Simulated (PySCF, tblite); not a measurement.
# C₆H₆F₄O: geometry, infrared bands and NMR shifts

Aim: predict the infrared bands and NMR shifts of C₆H₆F₄O (`O=C(F)C1(C(F)(F)F)CCC1`).

Computed with tblite 0.8.0 and PySCF 2.14.0, with density-fitted response routines of our own, on a single molecule in the gas phase. Atoms count from 0, in the outputs and in this text.

### 1 The starting structure

17 atoms, charge 0, multiplicity 1; geometry from: force field or distance geometry start.

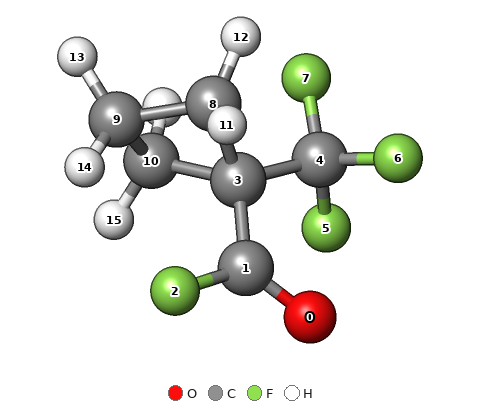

As it starts; oxygen red, carbon grey, fluorine green, hydrogen white, atoms numbered.

### 2 Optimising the geometry with GFN2-xTB

Job settings and geometry (Å):

```
{"job": {"kind": "relax", "xc": "GFN2-xTB", "basis": "xTB"}, "charge": 0, "multiplicity": 1}
O     -1.040200     2.446200    -0.468400
C     -0.167400     1.623600    -0.544700
F      1.038600     1.929900    -1.135600
C     -0.295700     0.260000     0.001400
C     -1.642200     0.018500     0.655500
F     -2.620400     0.208400    -0.312700
F     -1.846200     0.915400     1.691900
F     -1.693200    -1.281000     1.103500
C      0.894600    -0.117900     0.881000
C      1.478800    -0.771800    -0.346000
C      0.086600    -0.882200    -0.897500
H      1.453600     0.800800     1.189600
H      0.667700    -0.804200     1.712800
H      1.931300    -1.769100    -0.163800
H      2.149700    -0.039800    -0.855700
H     -0.003500    -0.699300    -1.971200
H     -0.399100    -1.825500    -0.550100
```

Run with:

```console
$ OMP_NUM_THREADS=1 python probes_run.py task.json out
```

This one command runs all jobs of the session in turn.

The program printed:

```text
step      E/eV     max force
  0   -1057.85885    2.522
  1   -1058.13234    3.923
  2   -1058.28251    1.616
  3   -1058.38796    0.931
  4   -1058.45928    0.581
  5   -1058.49422    0.536
  6   -1058.52312    0.460
  7   -1058.53649    0.252
  8   -1058.54300    0.233
  9   -1058.54788    0.199
 10   -1058.55298    0.182
 11   -1058.55714    0.125
 12   -1058.56039    0.139
 13   -1058.56355    0.166
 14   -1058.56740    0.168
 15   -1058.57137    0.136
 16   -1058.57442    0.133
 17   -1058.57682    0.142
 18   -1058.57958    0.158
 19   -1058.58318    0.184
 20   -1058.58712    0.168
 21   -1058.59026    0.132
 22   -1058.59216    0.102
 23   -1058.59337    0.092
 24   -1058.59448    0.100
 25   -1058.59568    0.108
 26   -1058.59695    0.098
 27   -1058.59825    0.082
 28   -1058.59953    0.073
 29   -1058.60070    0.083
 30   -1058.60172    0.093
 31   -1058.60259    0.081
 32   -1058.60340    0.055
 33   -1058.60424    0.060
 34   -1058.60514    0.063
 35   -1058.60599    0.082
 36   -1058.60665    0.068
 37   -1058.60718    0.046
 38   -1058.60768    0.052
 39   -1058.60822    0.070
 40   -1058.60876    0.067
 41   -1058.60918    0.044
 42   -1058.60949    0.049
 43   -1058.60981    0.052
 44   -1058.61021    0.065
 45   -1058.61072    0.061
 46   -1058.61134    0.051
 47   -1058.61197    0.065
 48   -1058.61253    0.064
 49   -1058.61303    0.050
 50   -1058.61357    0.053
 51   -1058.61416    0.043
 52   -1058.61468    0.039
 53   -1058.61494    0.050
 54   -1058.61510    0.040
 55   -1058.61523    0.022
 56   -1058.61532    0.019
 57   -1058.61543    0.029
 58   -1058.61550    0.026
 59   -1058.61558    0.023
 60   -1058.61567    0.025
 61   -1058.61579    0.028
 62   -1058.61593    0.032
 63   -1058.61612    0.038
 64   -1058.61637    0.050
 65   -1058.61666    0.050
 66   -1058.60981    0.378
 67   -1058.61701    0.033
 68   -1058.61721    0.029
 69   -1058.61711    0.153
 70   -1058.61796    0.026
 71   -1058.61829    0.033
 72   -1058.61520    0.252
 73   -1058.61857    0.033
 74   -1058.61877    0.036
 75   -1058.61760    0.205
 76   -1058.61920    0.036
 77   -1058.61943    0.041
 78   -1058.61950    0.134
 79   -1058.61999    0.047
 80   -1058.62019    0.044
 81   -1058.62090    0.060
 82   -1058.62109    0.035
 83   -1058.62121    0.030
 84   -1058.62136    0.029
 85   -1058.62150    0.030
 86   -1058.62160    0.027
 87   -1058.62167    0.026
 88   -1058.62174    0.019
 89   -1058.62180    0.015
 90   -1058.62183    0.010
```

The steps of the relaxation: (not every step is listed)

```csv
step,energy from step 0 (eV),largest force (eV/Å)
0,0.0000,2.5223
1,-0.2735,3.9230
2,-0.4237,1.6155
3,-0.5291,0.9306
4,-0.6004,0.5812
5,-0.6354,0.5356
6,-0.6643,0.4604
7,-0.6776,0.2518
8,-0.6841,0.2332
15,-0.7125,0.1363
22,-0.7333,0.1025
29,-0.7418,0.0825
36,-0.7478,0.0678
43,-0.7510,0.0519
50,-0.7547,0.0528
57,-0.7566,0.0286
64,-0.7575,0.0499
71,-0.7594,0.0328
78,-0.7606,0.1338
85,-0.7626,0.0304
86,-0.7627,0.0272
87,-0.7628,0.0258
88,-0.7629,0.0186
89,-0.7629,0.0148
90,-0.7630,0.0097
```

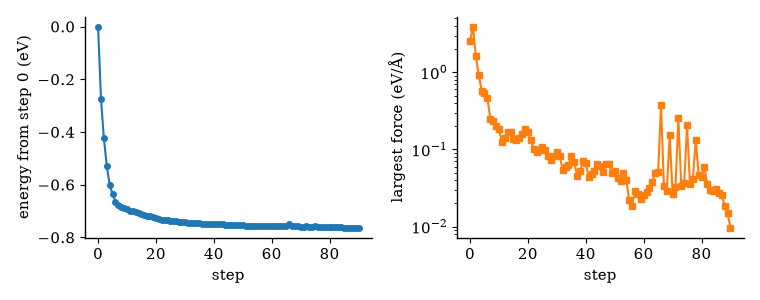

Energy and largest force along the relaxation.

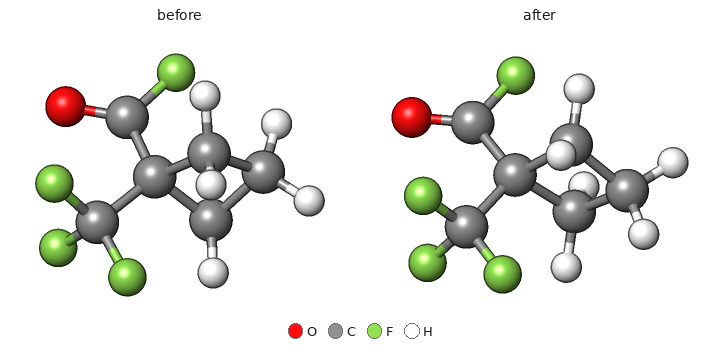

Before and after, at one scale.

Distances of close pairs at the start and the end, largest changes first:

```csv
bond,before (Å),after (Å),change (Å)
C4–F5,1.389,1.337,-0.052
C4–F6,1.386,1.337,-0.049
C3–C10,1.503,1.551,+0.048
C9–C10,1.502,1.536,+0.034
C4–F7,1.376,1.342,-0.033
C8–H11,1.119,1.088,-0.031
C9–H14,1.116,1.086,-0.030
C10–H16,1.116,1.088,-0.029
```

The next job starts from the end point, and lists it.

### 3 Vibrational analysis with GFN2-xTB

Job settings and geometry (Å):

```
{"job": {"kind": "ir", "xc": "GFN2-xTB", "basis": "xTB"}, "charge": 0, "multiplicity": 1}
O     -1.371409     2.473591    -0.446549
C     -0.449204     1.747729    -0.524562
F      0.683713     2.161436    -1.158547
C     -0.270693     0.346694    -0.025072
C     -1.535650    -0.106748     0.697113
F     -2.605345    -0.117903    -0.105289
F     -1.827143     0.666219     1.748474
F     -1.408151    -1.355685     1.172268
C      1.016285     0.072947     0.796106
C      1.367452    -1.097732    -0.134541
C      0.220267    -0.688856    -1.070536
H      1.721652     0.899288     0.748113
H      0.830398    -0.180237     1.837373
H      1.216557    -2.070479     0.326026
H      2.359827    -1.056616    -0.574141
H      0.553387    -0.219951    -1.993278
H     -0.508941    -1.461667    -1.302870
```

The program printed:

```text
mode    cm-1     km/mol
  1      39.5      0.07
  2      61.0      0.19
  3      70.3      0.03
  4     134.2      3.17
  5     175.0      4.85
  6     215.4      1.02
  7     255.0      0.36
  8     322.5      7.02
  9     343.0      2.43
 10     389.2     11.75
 11     436.5      6.45
 12     498.4      4.44
 13     522.9      0.37
 14     603.1     45.02
 15     678.6     19.70
 16     680.9     12.22
 17     756.0      3.74
 18     824.4      3.33
 19     841.9     12.05
 20     856.4     59.17
 21     979.5    258.17
 22    1037.8     45.18
 23    1039.1      9.90
 24    1058.9     41.90
 25    1071.1     83.87
 26    1072.6    180.33
 27    1090.8     63.68
 28    1111.8    170.34
 29    1172.5     23.99
 30    1181.1      0.09
 31    1195.4     73.81
 32    1247.6      1.06
 33    1261.6      4.87
 34    1262.1      2.51
 35    1278.2     99.47
 36    1454.7      5.12
 37    1456.0      1.38
 38    1478.3      0.83
 39    1876.3    486.04
 40    3021.8      2.02
 41    3026.9      3.85
 42    3031.0      0.69
 43    3033.3     19.79
 44    3043.2     19.40
 45    3045.4     28.20
```

The strongest bands and the atoms that carry them (share of the mass-weighted mode):

```csv
cm⁻¹,km/mol,atoms
980,258.2,"C1 50 %, F2 12 %"
1071,83.9,"C4 32 %, C3 24 %"
1073,180.3,"C4 65 %, F7 11 %"
1091,63.7,C4 40 %
1112,170.3,"C3 39 %, C4 34 %"
1195,73.8,"C3 54 %, C4 13 %"
1278,99.5,"C3 46 %, C4 19 %, H11 11 %, H15 10 %"
1876,486.0,"C1 60 %, O0 39 %"
```

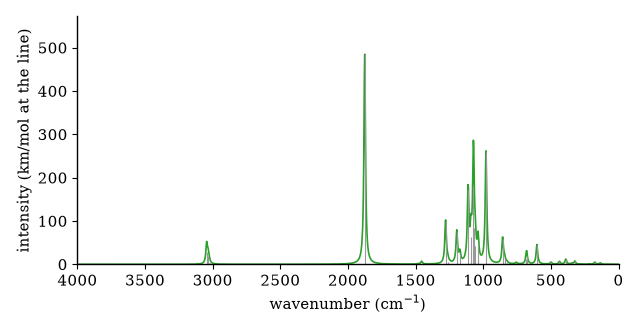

The infrared spectrum from these modes, unscaled. Lines are broadened to a width of 14 cm⁻¹ (Lorentzian).

### 4 NMR shieldings: PBE0/pcSseg-1

The job, as its differences from that of step 3:

```diff
@@ -1,2 +1,2 @@
-{"job": {"kind": "ir", "xc": "GFN2-xTB", "basis": "xTB"}, "charge": 0, "multiplicity": 1}
+{"job": {"kind": "nmr", "xc": "PBE0", "basis": "pcSseg-1"}, "charge": 0, "multiplicity": 1}
 O     -1.371409     2.473591    -0.446549
```

With the program's defaults for keys left out, this is: GIAO PBE0/pcSseg-1 NMR shielding, non-relativistic, gas phase.

The program printed:

```text
coarse grid: 15672 points
cycle   1  E = -705.6838782790  dE =  1.999e+00  |g| = 1.241e+00  |ddm| = 3.820e+00
cycle   2  E = -705.0929183983  dE =  5.910e-01  |g| = 2.246e+00  |ddm| = 2.142e+00
cycle   3  E = -705.9385563164  dE = -8.456e-01  |g| = 3.165e-01  |ddm| = 1.574e+00
cycle   4  E = -705.9553328152  dE = -1.678e-02  |g| = 1.074e-01  |ddm| = 2.770e-01
cycle   5  E = -705.9570990332  dE = -1.766e-03  |g| = 2.548e-02  |ddm| = 7.590e-02
cycle   6  E = -705.9572267100  dE = -1.277e-04  |g| = 7.389e-03  |ddm| = 2.566e-02
cycle   7  E = -705.9572361691  dE = -9.459e-06  |g| = 1.728e-03  |ddm| = 5.648e-03
final grid: 157104 points
cycle   8  E = -706.0606537786  dE = -5.040e-05  |g| = 1.480e-02  |ddm| = 3.802e-02
cycle   9  E = -706.0605579952  dE =  9.578e-05  |g| = 2.722e-02  |ddm| = 2.949e-02
cycle  10  E = -706.0606950883  dE = -1.371e-04  |g| = 2.996e-03  |ddm| = 1.934e-02
cycle  11  E = -706.0606967918  dE = -1.704e-06  |g| = 3.939e-04  |ddm| = 2.212e-03
cycle  12  E = -706.0606968091  dE = -1.735e-08  |g| = 1.899e-04  |ddm| = 4.011e-04
cycle  13  E = -706.0606968151  dE = -5.925e-09  |g| = 4.654e-05  |ddm| = 1.519e-04
cycle  14  E = -706.0606968155  dE = -4.190e-10  |g| = 1.004e-05  |ddm| = 4.789e-05
converged SCF energy = -706.0606968155

GIAO shielding tensors (ppm)
atom      isotropic    diamagn.    paramagn.     s11        s22        s33       span
  0 O     -127.021     399.091    -526.113   -401.240   -243.363    263.539    664.778
  1 C       19.963     247.486    -227.523    -98.865     48.057    110.698    209.564
  2 F      135.512     478.426    -342.915    -92.161    210.443    288.253    380.414
  3 C      137.247     259.481    -122.234    121.667    132.211    157.862     36.196
  4 C       51.743     240.103    -188.360     50.528     50.827     53.872      3.344
  5 F      263.456     472.882    -209.425    187.774    263.688    338.907    151.134
  6 F      263.523     472.833    -209.310    188.154    263.641    338.772    150.618
  7 F      262.862     475.423    -212.561    182.963    257.541    348.083    165.119
  8 C      161.064     247.292     -86.228    149.457    154.032    179.704     30.247
  9 C      170.415     249.996     -79.582    160.081    169.502    181.661     21.580
 10 C      160.941     247.317     -86.376    149.227    153.783    179.813     30.586
 11 H       28.920      30.346      -1.426     26.019     27.035     33.705      7.687
 12 H       29.199      30.341      -1.143     25.611     27.775     34.210      8.600
 13 H       29.366      29.885      -0.519     25.722     27.708     34.667      8.945
 14 H       29.598      29.297       0.301     25.749     26.507     36.539     10.790
 15 H       28.936      30.354      -1.418     26.063     27.031     33.716      7.654
 16 H       29.195      30.348      -1.153     25.605     27.783     34.197      8.592
```

It took 2.5 min on 1 thread, shared host.

Shifts follow as δ = σ(reference) − σ, with reference shieldings (ppm) from runs at the same level and on the same kind of geometry: 1H TMS 31.72, 13C TMS 186.9, 19F CFCl3 170.9, 17O H2O 336.1. The references are single molecules in the gas phase, so shifts against H2O, NH3, PH3, H3PO4 or CFCl3 are not on the usual liquid scales and can be off by tens of ppm. Atoms listed in one row are averaged.

```csv
atoms,environment,σ (ppm),δ (ppm),δ scaled to CDCl3
C1,carbonyl carbon,20.0,167.0,161.0
C4,CF3 carbon,51.7,135.2,130.0
C3,quaternary sp3 carbon α to a carbonyl,137.2,49.7,46.6
"C8, C10",sp3 CH2 in a ring,161.0,25.9,23.4
C9,sp3 CH2 in a ring,170.4,16.5,14.2
"H11, H15",hydrogen on an sp3 CH2 in a ring,28.93,2.79,2.73
"H12, H16",hydrogen on an sp3 CH2 in a ring,29.20,2.52,2.48
H13,hydrogen on an sp3 CH2 in a ring,29.37,2.35,2.32
H14,hydrogen on an sp3 CH2 in a ring,29.60,2.12,2.10
O0,carbonyl oxygen,-127.0,463.1,–
F2,fluorine bonded to C,135.5,35.4,–
"F5, F6, F7",fluorine of a CF3 group,263.3,-92.3,–
```

The scaled column applies a straight-line fit of computed shieldings to shifts measured in CDCl3, and one for carbons that bear F (root-mean-square error 0.16 ppm for H, 1.9 ppm for C).

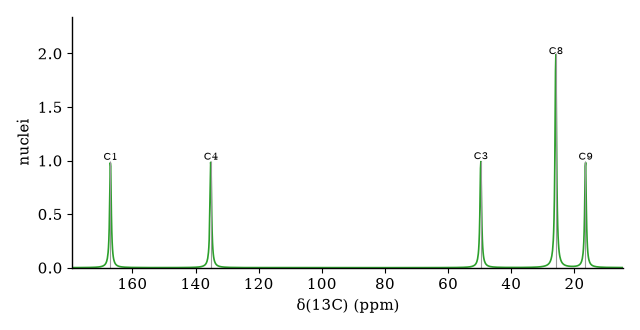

13C lines at the computed shifts, without couplings. Lines are broadened to a width of 0.60 ppm (Lorentzian).

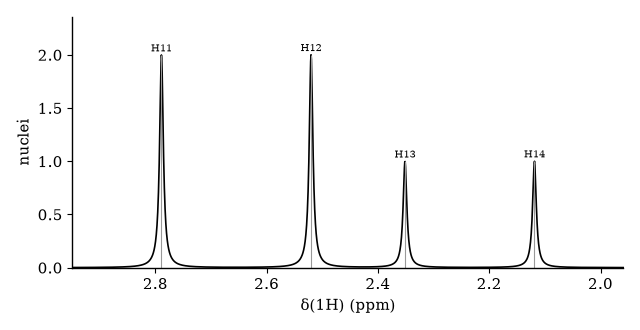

1H lines at the computed shifts, without couplings. Lines are broadened to a width of 0.01 ppm (Lorentzian).

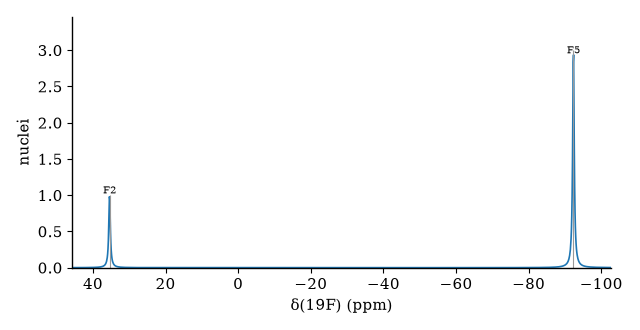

19F lines at the computed shifts, without couplings. Lines are broadened to a width of 0.51 ppm (Lorentzian).

The run also stored atomic charges by several schemes (e):

```csv
atoms,Mulliken,IAO,Hirshfeld,ESP fit
O0,-0.31,-0.36,-0.21,-0.40
C1,0.72,0.61,0.23,0.55
F2,-0.28,-0.29,-0.08,-0.21
C3,-0.85,-0.09,-0.02,0.06
C4,0.97,0.81,0.26,0.47
"F5, F6, F7",-0.26,-0.28,-0.08,-0.17
"C8, C10",-0.04,-0.26,-0.07,-0.23
C9,-0.21,-0.26,-0.07,-0.01
```

ESP fit charges:

O0 -0.40; C1 0.55; F2 -0.21; C3 0.06; C4 0.47; F5 -0.18; F6 -0.18; F7 -0.15; C8 -0.23; C9 -0.01; C10 -0.23; H11 0.11; H12 0.09; H13 0.05; H14 0.05; H15 0.12; H16 0.10

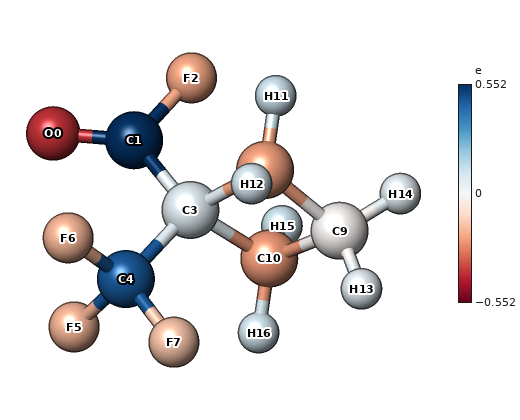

ESP fit charges, as colours on the atoms.

Mayer bond orders: O0–C1 2.12, C1–F2 0.96, C1–C3 0.93, C3–C4 0.92, C4–F5 1.01, C4–F6 1.01, C4–F7 0.98, C3–C8 0.94, C8–C9 1.05, C9–C10 1.05, C10–C3 0.94.

Ring of atoms C3, C8, C9, C10: NICS(0) 0.9, NICS(1) 0.1, NICS(1)zz 2.2 ppm (means of both faces).

Orbitals, density, ELF and potential are computed afterwards from the orbital file.

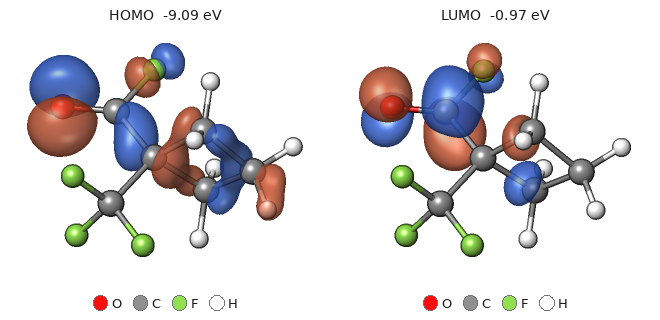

Frontier orbitals at PBE0/pcSseg-1; each surface holds 70 % of the orbital's density, blue and red mark the sign.

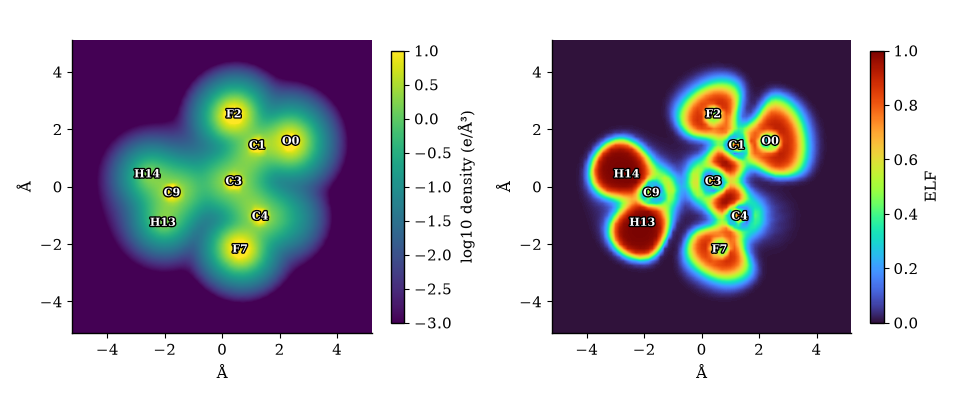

Density (left) and ELF (right) in a plane through or near 9 of the atoms.

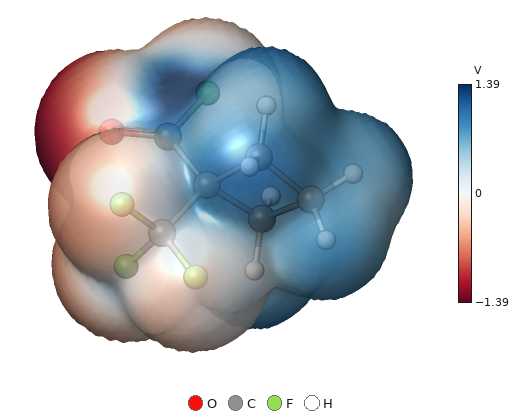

Electrostatic potential on the surface of density 0.002 e/bohr³; red is low, blue high. It runs from -1.28 V near O0 to 1.39 V near C1.

### 5 Outcome

```
                                                                 quantity                               value
                                strongest single infrared mode (GFN2-xTB)               1876 cm⁻¹, 486 km/mol
                                             zero-point energy (GFN2-xTB)                       71.8 kcal/mol
  13C shifts against TMS (PBE0/pcSseg-1, means over atoms taken as alike)  167.0, 135.2, 49.7, 25.9, 16.5 ppm
   1H shifts against TMS (PBE0/pcSseg-1, means over atoms taken as alike)          2.79, 2.52, 2.35, 2.12 ppm
                                   17O shifts against H2O (PBE0/pcSseg-1)                           463.1 ppm
19F shifts against CFCl3 (PBE0/pcSseg-1, means over atoms taken as alike)                     35.4, -92.3 ppm
                                    surface potential, least and greatest                  -1.28 V and 1.39 V
```

**Reading.** The optimisation took 90 steps and gained 0.763 eV; among the close pairs (by a distance rule), C4–F5 changed most, from 1.389 to 1.337 Å. All 45 modes are real, so the xTB geometry is a minimum. The strongest single mode, at 1876 cm⁻¹, moves mainly C1 and O0. GFN2-xTB is a fitted tight-binding method: band positions and strengths are rough. Its intensities can rank the bands wrongly. At PBE0/pcSseg-1: Shielding is most anisotropic at O0 (span 665 ppm, paramagnetic term -526 ppm). By nearest atom (PBE0/pcSseg-1), the HOMO sits on O0 53 %; C3 10 % and the LUMO on C1 44 %; O0 28 %.
